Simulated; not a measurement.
```yaml
crystal:
  periodic: [false, false, false]
  atoms:
    - {symbol: Ge, position_ang: [-0.030846, -0.331267, -0.438812]}
    - {symbol: I, position_ang: [1.489455, -0.164095, 1.550112]}
    - {symbol: H, position_ang: [-1.301149, -0.905088, 0.230649]}
    - {symbol: H, position_ang: [0.046495, 0.761969, -1.076525]}
basis:
  gaussian: {orbitals: def2-TZVPP}
magnetization: {spin_polarized: true, initial_magnetization: 1}
hamiltonian: {xc: pbe0, dispersion: d4}
```

Geometry: moved along internal coordinates away from the minimum.

What structure does this define?

Formula GeH₂I. As SMILES it reads `[GeH2][I]`. It is an open-shell species. Coordination: 1 Ge trigonal pyramidal.

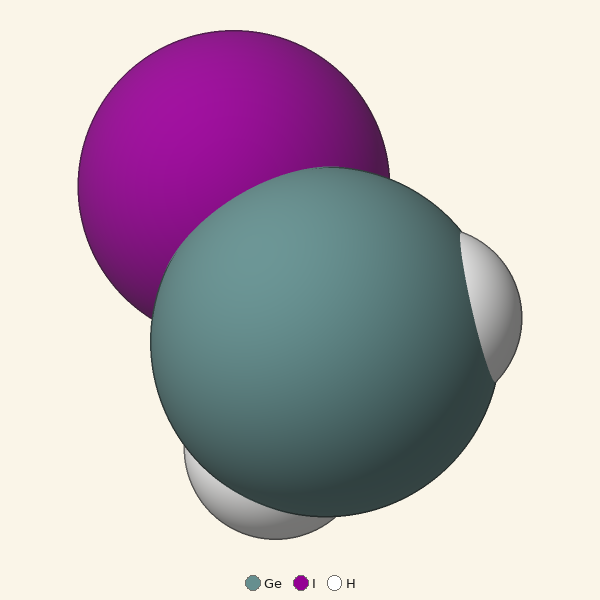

Simulated data, not a measurement (program: the program).

Timing: the PBE0-D4/def2-TZVPP run behind this (4 atoms in its input) took 1.4 s of wall time on 4 threads (processor not recorded). The program was a development build.
